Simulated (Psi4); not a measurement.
# Energy and gradient calculation, with input and output: P2

System: P2 (diphosphorus), SMILES P#P.
Method: CAM-B3LYP/def2-TZVPPD, RKS (Psi4 1.11).

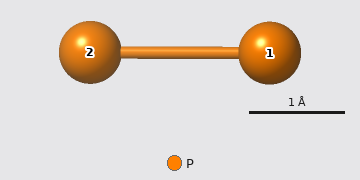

Fig. 1: The structure as given in the input (ball-and-stick view, seen at a tilt; atoms are numbered from 1 in the order of the input). Bond lengths as drawn: P–P 1.89 Å.

### Results in brief

- outcome: converged
- total energy: −682.719051 hartree
- basis functions: 96
- largest force: 1.012 eV/Å
- HOMO: −9.23 eV
- LUMO: −1.50 eV
- dipole moment: 0.00 D
- hardware: 1 thread of AMD EPYC (Zen 3), 32 GiB of memory available, shared host
- wall time: 27 s
- peak memory: 0.71 GiB

### The input (p2.inp)
```
memory 1600 mb

molecule mol {
  0 1
  P      0.00000000     0.00000000     0.00000000
  P      0.00000000     0.00000000     3.57800744
  units bohr
  symmetry c1
}

set globals {
  basis def2-TZVPPD
  puream true
  e_convergence 1e-09
  d_convergence 1e-08
  scf_type pk
  dft_radial_points 99
  dft_spherical_points 590
}

gradient("cam-b3lyp")
```

Launched with:
```bash
psi4 -n 1 p2.inp p2.out
```

### What the program printed
```
Psi4 1.11 release

gradient() will perform analytic gradient computation.

   => Loading Basis Set <=

    Name: DEF2-TZVPPD
    Role: ORBITAL
    Keyword: BASIS

         ---------------------------------------------------------
                                   SCF
                              RKS Reference
                        1 Threads,   1525 MiB Core
         ---------------------------------------------------------

  ==> Geometry <==

    Molecular point group: c1
    Full point group: D_inf_h

    Geometry (in Bohr), charge = 0, multiplicity = 1:

       Center              X                  Y                   Z               Mass
    ------------   -----------------  -----------------  -----------------  -----------------
         P            0.000000000000     0.000000000000    -1.789003720000    30.973761998420
         P            0.000000000000     0.000000000000     1.789003720000    30.973761998420

  Running in c1 symmetry.

  Rotational constants: A = ************  B =      0.30363  C =      0.30363 [cm^-1]
  Rotational constants: A = ************  B =   9102.66362  C =   9102.66362 [MHz]
  Nuclear repulsion =   62.884162141373302

  Charge       = 0
  Multiplicity = 1
  Electrons    = 30
  Nalpha       = 15
  Nbeta        = 15

  ==> Algorithm <==

  SCF Algorithm Type is PK.
  DIIS enabled.
  MOM disabled.
  Fractional occupation disabled.
  Guess Type is SAD.
  Energy threshold   = 1.00e-09
  Density threshold  = 1.00e-08
  Integral threshold = 1.00e-12

  ==> Primary Basis <==

  Basis Set: DEF2-TZVPPD
    Blend: DEF2-TZVPPD
    Number of shells: 32
    Number of basis functions: 96
    Number of Cartesian functions: 110
    Spherical Harmonics?: true
    Max angular momentum: 3

  ==> DFT Potential <==

   => LibXC <=

    Version 7.1.2

   => Composite Functional: CAM-B3LYP <=

    CAM-B3LYP Hyb-GGA Exchange-Correlation Functional

    Deriv               =              1
    GGA                 =           TRUE
    Meta                =          FALSE

    Exchange Hybrid     =           TRUE
    MP2 Hybrid          =          FALSE

   => Exchange Functionals <=

    0.3500         Becke 88 [omega = 0.3300]
    0.4600   Short-range recipe for B88 functional - erf [omega = 0.3300]

   => Exact (HF) Exchange <=

    0.4600            HF,LR [omega = 0.3300]
    0.1900               HF

   => Correlation Functionals <=

    0.1900   Vosko, Wilk & Nusair (VWN5)
    0.8100   Lee, Yang & Parr

   => LibXC Density Thresholds  <==

    XC_HYB_GGA_XC_CAM_B3LYP:  1.00E-14

   => Molecular Quadrature <=

    Radial Scheme          =       TREUTLER
    Pruning Scheme         =           NONE
    Nuclear Scheme         =       TREUTLER

    Blocking Scheme        =         OCTREE
    BS radius alpha        =              1
    Pruning alpha          =              1
    Radial Points          =             99
    Spherical Points       =            590
    Total Points           =         111250
    Total Blocks           =            966
    Max Points             =            254
    Max Functions          =             95
    Weights Tolerance      =       1.00E-15

  ==> Integral Setup <==

  Using in-core PK algorithm.
   Calculation information:
      Number of atoms:                   2
      Number of AO shells:              32
      Number of primitives:             58
      Number of atomic orbitals:       110
      Number of basis functions:        96

      Integral cutoff                 1.00e-12
      Number of threads:                 1

  Performing in-core PK
  Using 32524488 doubles for integral storage.
  We computed 133562 shell quartets total.
  Whereas there are 139656 unique shell quartets.

  Computing range-separated integrals for PK
  We computed 133562 wK shell quartets total.
  Whereas there are 139656 wK unique shell quartets.

  ==> DiskJK: Disk-Based J/K Matrices <==

    J tasked:                  Yes
    K tasked:                  Yes
    wK tasked:                 Yes
    Omega:               3.300E-01
    Memory [MiB]:              885
    Schwarz Cutoff:          1E-12

  Cached 100.0% of DFT collocation blocks in 0.253 [GiB].

  Minimum eigenvalue in the overlap matrix is 4.5879459838E-04.
  Reciprocal condition number of the overlap matrix is 9.4018559271E-05.
    Using symmetric orthogonalization.

  ==> Pre-Iterations <==

  SCF Guess: Superposition of Atomic Densities via on-the-fly atomic UHF (no occupation information).

   -------------------------
    Irrep   Nso     Nmo
   -------------------------
     A         96      96
   -------------------------
    Total      96      96
   -------------------------

  ==> Iterations <==

                        Total Energy        Delta E     RMS |[F,P]|

   @RKS iter SAD:  -682.22392307576968   -6.82224e+02   0.00000e+00
   @RKS iter   1:  -682.67505585312551   -4.51133e-01   4.68112e-03 ADIIS/DIIS
   @RKS iter   2:  -682.70355800014795   -2.85021e-02   2.57797e-03 ADIIS/DIIS
   @RKS iter   3:  -682.71890219059253   -1.53442e-02   2.11043e-04 ADIIS/DIIS
   @RKS iter   4:  -682.71904802428037   -1.45834e-04   1.61123e-05 DIIS
   @RKS iter   5:  -682.71905119785208   -3.17357e-06   3.35257e-06 DIIS
   @RKS iter   6:  -682.71905133086557   -1.33013e-07   5.05919e-07 DIIS
   @RKS iter   7:  -682.71905133488485   -4.01928e-09   1.12140e-07 DIIS
   @RKS iter   8:  -682.71905133501548   -1.30626e-10   1.08827e-08 DIIS
   @RKS iter   9:  -682.71905133501764   -2.16005e-12   1.25704e-09 DIIS
  Energy and wave function converged.

  ==> Post-Iterations <==

   Electrons on quadrature grid:
      Ntotal   =   30.0000001700 ; deviation = 1.700e-07

    Orbital Energies [Eh]
    ---------------------

    Doubly Occupied:

       1A    -77.155153     2A    -77.155120     3A     -6.642192
       4A     -6.641714     5A     -4.803685     6A     -4.803685
       7A     -4.803495     8A     -4.803495     9A     -4.800340
      10A     -4.798144    11A     -0.761608    12A     -0.531923
      13A     -0.354597    14A     -0.339095    15A     -0.339095

    Virtual:

      16A     -0.055140    17A     -0.055140    18A      0.054256
      19A      0.058746    20A      0.121946    21A      0.121946
      22A      0.132352    23A      0.148642    24A      0.163553
      25A      0.163553    26A      0.188366    27A      0.188366
      28A      0.217988    29A      0.217988    30A      0.252151
      31A      0.276750    32A      0.276750    33A      0.363371
      34A      0.410619    35A      0.410619    36A      0.422508
      37A      0.422508    38A      0.425804    39A      0.493636
      40A      0.493636    41A      0.519393    42A      0.526507
      43A      0.526507    44A      0.645075    45A      0.645075
      46A      0.656423    47A      0.785577    48A      0.950796
      49A      1.225267    50A      1.257584    51A      1.257584
      52A      1.278951    53A      1.278951    54A      1.341442
      55A      1.341442    56A      1.363765    57A      1.363765
      58A      1.378293    59A      1.378293    60A      1.402945
      61A      1.402945    62A      1.471239    63A      1.471239
      64A      1.489302    65A      1.506116    66A      1.506116
      67A      1.560198    68A      1.615065    69A      1.615065
      70A      1.698950    71A      1.698950    72A      1.744636
      73A      1.744636    74A      1.821002    75A      2.245684
      76A      2.245684    77A      2.297731    78A      2.418416
      79A      5.674278    80A      5.745087    81A      5.745087
      82A      5.747511    83A      5.747512    84A      5.780103
      85A      5.780104    86A      5.850344    87A      5.850344
      88A      6.193268    89A      7.235303    90A      7.235303
      91A      7.428065    92A      7.428065    93A      7.500566
      94A      7.751820    95A     13.243866    96A     14.822515

    Final Occupation by Irrep:
              A
    DOCC [    15 ]
    NA   [    15 ]
    NB   [    15 ]

  @RKS Final Energy:  -682.71905133501764

   => Energetics <=

    Nuclear Repulsion Energy =             62.8841621413733023
    One-Electron Energy =               -1069.1842613601249923
    Two-Electron Energy =                 359.0463953099334162
    DFT Exchange-Correlation Energy =     -35.4653474261993011
    Empirical Dispersion Energy =           0.0000000000000000
    VV10 Nonlocal Energy =                  0.0000000000000000
    Total Energy =                       -682.7190513350176388

Computation Completed

Properties will be evaluated at   0.000000,   0.000000,   0.000000 [a0]

Properties computed using the SCF density matrix

 Multipole Moments:

 ------------------------------------------------------------------------------------
     Multipole            Electronic (a.u.)      Nuclear  (a.u.)        Total (a.u.)
 ------------------------------------------------------------------------------------

 L = 1.  Multiply by 2.5417464519 to convert [e a0] to [Debye]
 Dipole X            :          0.0000000            0.0000000            0.0000000
 Dipole Y            :          0.0000000            0.0000000            0.0000000
 Dipole Z            :          0.0000000            0.0000000            0.0000000
 Magnitude           :                                                    0.0000000

 ------------------------------------------------------------------------------------

	total time  =         13 seconds =       0.22 minutes

         ------------------------------------------------------------
                                   SCF GRAD
         ------------------------------------------------------------

  ==> Geometry <==

    Molecular point group: c1
    Full point group: D_inf_h

    Geometry (in Bohr), charge = 0, multiplicity = 1:

       Center              X                  Y                   Z               Mass
    ------------   -----------------  -----------------  -----------------  -----------------
         P            0.000000000000     0.000000000000    -1.789003720000    30.973761998420
         P            0.000000000000     0.000000000000     1.789003720000    30.973761998420

  Nuclear repulsion =   62.884162141373302

  ==> Basis Set <==

  Basis Set: DEF2-TZVPPD
    Blend: DEF2-TZVPPD
    Number of shells: 32
    Number of basis functions: 96
    Number of Cartesian functions: 110
    Spherical Harmonics?: true
    Max angular momentum: 3

  ==> DirectJKGrad: Integral-Direct SCF Gradients <==

    Gradient:                    1
    J tasked:                  Yes
    K tasked:                  Yes
    wK tasked:                 Yes
    Omega:               3.300E-01
    Integrals threads:           1
    Schwarz Cutoff:          1E-12

  ==> DFT Potential <==

   => LibXC <=

    Version 7.1.2

   => Composite Functional: CAM-B3LYP <=

    CAM-B3LYP Hyb-GGA Exchange-Correlation Functional

    Deriv               =              1
    GGA                 =           TRUE
    Meta                =          FALSE

    Exchange Hybrid     =           TRUE
    MP2 Hybrid          =          FALSE

   => Exchange Functionals <=

    0.3500         Becke 88 [omega = 0.3300]
    0.4600   Short-range recipe for B88 functional - erf [omega = 0.3300]

   => Exact (HF) Exchange <=

    0.4600            HF,LR [omega = 0.3300]
    0.1900               HF

   => Correlation Functionals <=

    0.1900   Vosko, Wilk & Nusair (VWN5)
    0.8100   Lee, Yang & Parr

   => LibXC Density Thresholds  <==

    XC_HYB_GGA_XC_CAM_B3LYP:  1.00E-14

   => Molecular Quadrature <=

    Radial Scheme          =       TREUTLER
    Pruning Scheme         =           NONE
    Nuclear Scheme         =       TREUTLER

    Blocking Scheme        =         OCTREE
    BS radius alpha        =              1
    Pruning alpha          =              1
    Radial Points          =             99
    Spherical Points       =            590
    Total Points           =         111250
    Total Blocks           =            966
    Max Points             =            254
    Max Functions          =             95
    Weights Tolerance      =       1.00E-15

  -Total Gradient:
     Atom            X                  Y                   Z
    ------   -----------------  -----------------  -----------------
       1        0.000000000085    -0.000000000023    -0.019684748783
       2       -0.000000000085     0.000000000023     0.019684748784

	total time  =         12 seconds =       0.20 minutes

    Psi4 run time: 0:00:24.62
```

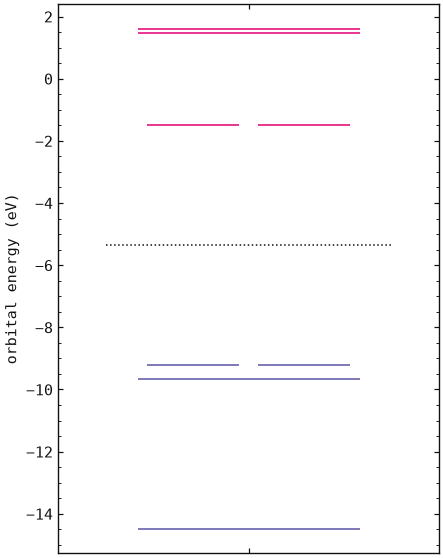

Fig. 2: Orbital energies near the frontier; the dotted line parts filled from empty levels, and levels within 0.02 eV of each other stand side by side. Highest filled −9.23 eV, lowest empty −1.50 eV, 7.73 eV apart.
